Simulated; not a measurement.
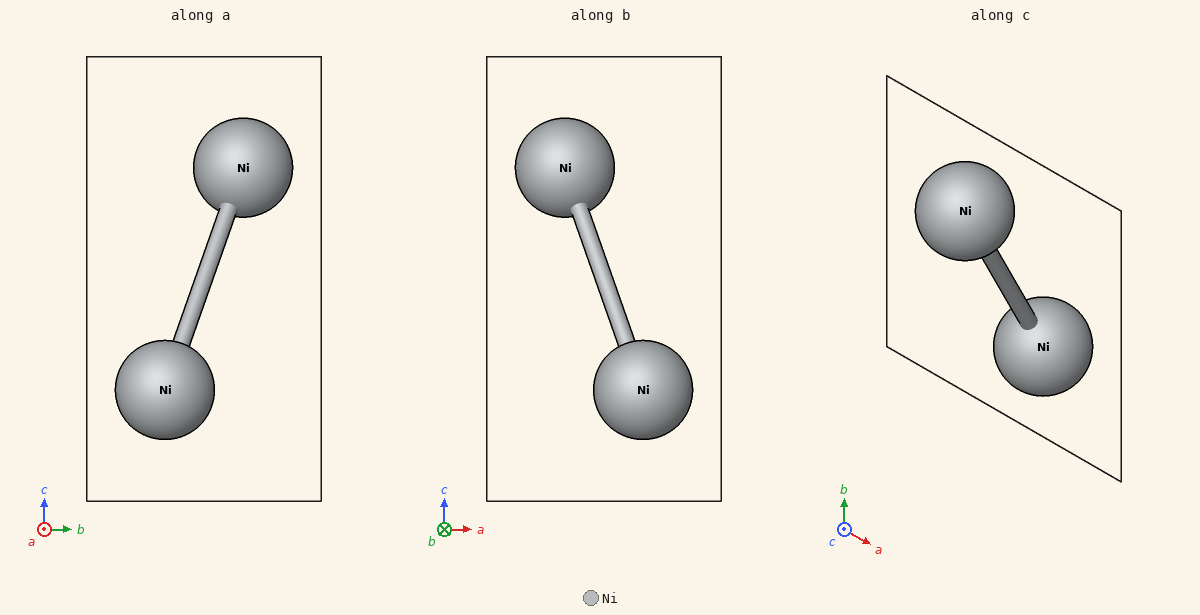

This ball-and-stick model is shown along the a axis, along the b axis and along the c axis. Atoms at the boundary of the conventional unit cell (the box) are drawn once for each face, edge or corner they touch.

Lattice parameters: a = 2.4863 Å, b = 2.4863 Å, c = 4.0807 Å, α = 90.000°, β = 90.000°, γ = 120.000°.

**From the views, write a CIF with its space group and independent sites.**

```cif
data_structure
_symmetry_space_group_name_H-M 'P 63/m m c'
_symmetry_Int_Tables_number 194
_cell_length_a 2.4863
_cell_length_b 2.4863
_cell_length_c 4.0807
_cell_angle_alpha 90.000
_cell_angle_beta 90.000
_cell_angle_gamma 120.000
_cell_volume 21.85
loop_
_atom_site_label
_atom_site_type_symbol
_atom_site_symmetry_multiplicity
_atom_site_Wyckoff_symbol
_atom_site_fract_x
_atom_site_fract_y
_atom_site_fract_z
_atom_site_occupancy
Ni1 Ni 2 d 0.3333 0.6667 0.7500 1
```

Starting structure: a structure type filled with this element by a generator (whether the element takes this form wasn't checked). The geometry comes from a coarse first relaxation with the program, DFT PBE, scalar-relativistic, plane waves, PAW.

The PBE cell relaxation behind this (2 atoms in its input) needed 4.8 s (wall time) on 4 threads (processor not recorded). The program was a development build.
